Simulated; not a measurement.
# Relaxation around C on the Si site in SiC

C on the Si site in SiC, a crystal with space group F4̄3m: charge state +2, in a supercell of 54 atoms. The atoms were relaxed with r²SCAN.

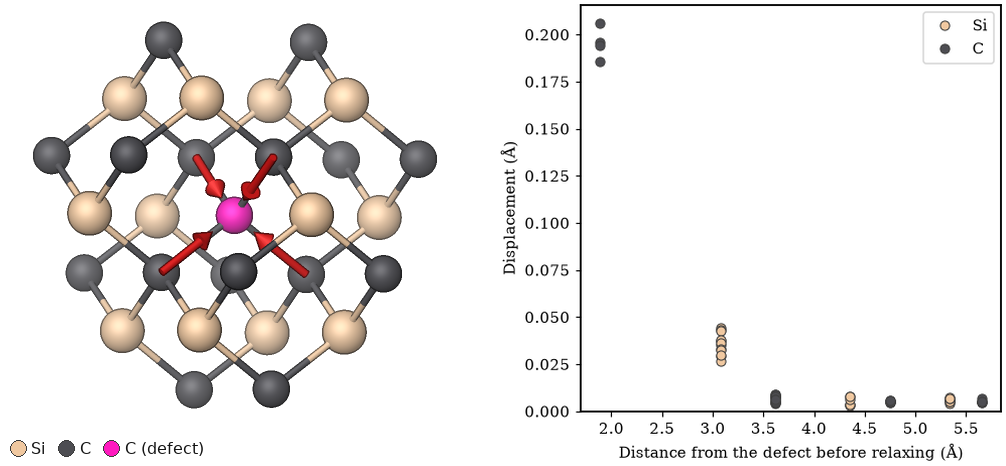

Left: the surroundings of the defect before relaxing, with arrows 7 times as long as the displacements. Right: how far each other atom moves.

The nearest neighbours of the C atom are four C. Their distance from it shrinks from 1.89 to 1.69 Å on average. The largest displacement of another atom is 0.21 Å; beyond 4.6 Å, half the shortest distance between a defect and its periodic image, no atom moves by more than 0.01 Å.

Run time: 3.6 min on 4 threads of Intel Xeon Platinum 8259CL at 2.50GHz (Skylake/Cascade Lake), shared host (relaxation of atoms, r2SCAN, Si13C14, 54 atoms, charge +2, k-mesh 2×2×2, cutoff 500 eV).
